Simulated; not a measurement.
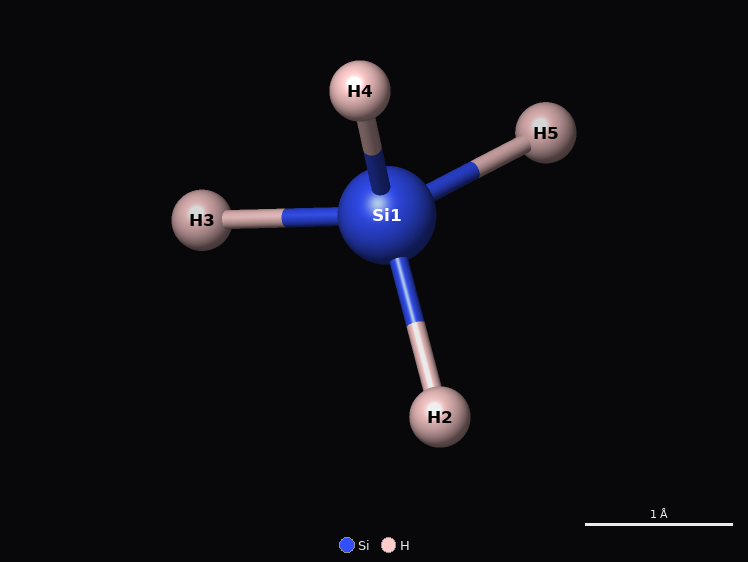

Orthographic view with a scale bar. The geometry was computed by an optimisation with PBE0-D4/def2-TZVP.

Give an XYZ file in the frame of the picture: x to the right, y up, z towards the viewer, origin at the mean of the atomic positions.

```xyz
5
SiH4
Si   0.00   0.00   0.00
H    0.36  -1.38   0.42
H   -1.26  -0.03  -0.78
H   -0.18   0.85   1.20
H    1.09   0.56  -0.84
```

The PBE0-D4/def2-TZVP relaxation behind this (5 atoms in its input) took 2.7 s on 2 threads of Intel Xeon Platinum 8259CL. The host was shared, so the time is rough. The program was a development build.
